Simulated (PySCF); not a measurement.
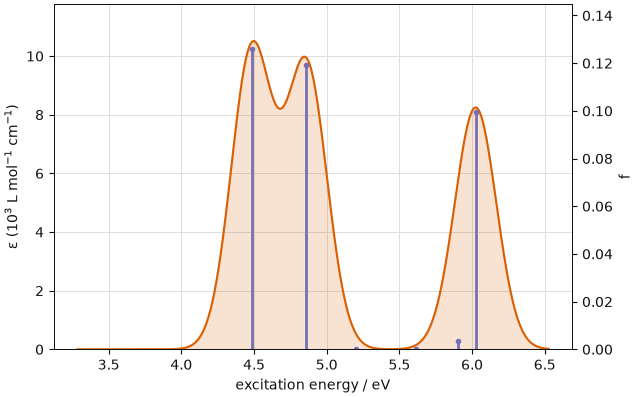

Computed absorption of C₇H₄N₂S, SMILES N#Cc1csc2cc[nH]c12. Vertical TDDFT excitations, PBE0/def2-SVPD, PySCF 2.14.0, at a GFN2-xTB geometry (no frequency check), gas phase. Only the first 6 singlet excitations are included; each is broadened by a Gaussian of 1/e half-width 0.20 eV. Sticks give oscillator strengths (right axis).

Question: Which of the computed transitions is the brightest, and what character does the calculation give it?

Answer: S1 at 4.48 eV (276 nm), f = 0.126, mainly HOMO → LUMO (94 %).

Question: Does any vertical transition fall in the visible?

Answer: No singlet lies below 3.1 eV (beyond 400 nm), so at this level no vertical transition falls in the visible.

Question: List the transitions behind the spectrum.

Answer:
| state | E (eV) | λ (nm) | f | main character |
| --- | --- | --- | --- | --- |
| S1 | 4.48 | 276 | 0.126 | HOMO → LUMO (94 %) |
| S2 | 4.86 | 255 | 0.119 | HOMO−1 → LUMO (93 %) |
| S3 | 5.20 | 239 | 0.000 | HOMO → LUMO+1 (98 %) |
| S4 | 5.61 | 221 | 0.000 | HOMO−1 → LUMO+1 (95 %) |
| S5 | 5.90 | 210 | 0.003 | HOMO → LUMO+3 (97 %) |
| S6 | 6.03 | 206 | 0.100 | HOMO−2 → LUMO (49 %) |

Known limits of this run: the tight-binding geometry is rougher than a DFT one and adds to the error; core orbitals are frozen in the response.

Cost: the TDDFT PBE0/def2-SVPD run behind this (14 atoms in its input) needed 76 s on one thread of Arm Neoverse N1, with a peak memory of 0.93 GiB. The host was shared with other jobs, which can slow a run.
